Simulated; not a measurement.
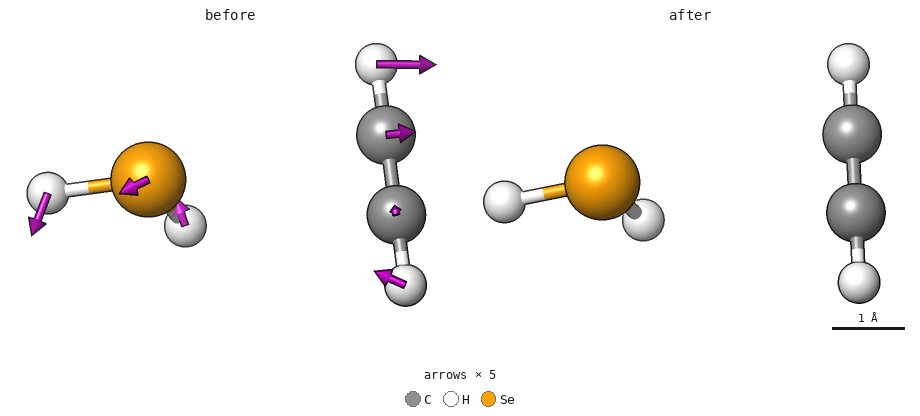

The structure of C$_{2}$H$_{4}$Se before (left) and after (right) a relaxation, at one scale. The purple arrows give the displacements, magnified 5 times.

A ball-and-stick model, seen at a tilt.

The calculation used an electronic-structure code, RKS PBE0-D4/def2-TZVP. Set-up: force threshold 0.005 eV/Å; at most 200 steps.

### Summarise the run.

An H atom moves most after the best rigid fit: 0.17 Å. By element the largest moves are H 0.17 Å, Se 0.10 Å, C 0.09 Å. Near-neighbour distances that change, for instance: C–C 1.221 → 1.198 Å, H–Se 1.489 → 1.470 Å, C–H 1.082 → 1.065 Å. Over 10 geometry steps the energy falls by 0.048 eV. Largest force component: 1.4 eV/Å at the start, 0.0025 eV/Å at the end. The forces were under the threshold at step 5 (counted from 0), but the run went on from there.

Limits of the set-up: the start holds two separate molecules, 3.2 Å apart at their closest, whose relative position is a soft coordinate.

Run time: the PBE0-D4/def2-TZVP relaxation behind this (7 atoms in its input) needed 13 s (wall time) on 4 threads of Arm Neoverse V2. Command: `dft run in.yaml --threads 4 --pin off --events-out ev --progress --plain --max-ram 9574MiB`. The host was shared with other jobs. The program was a development build.
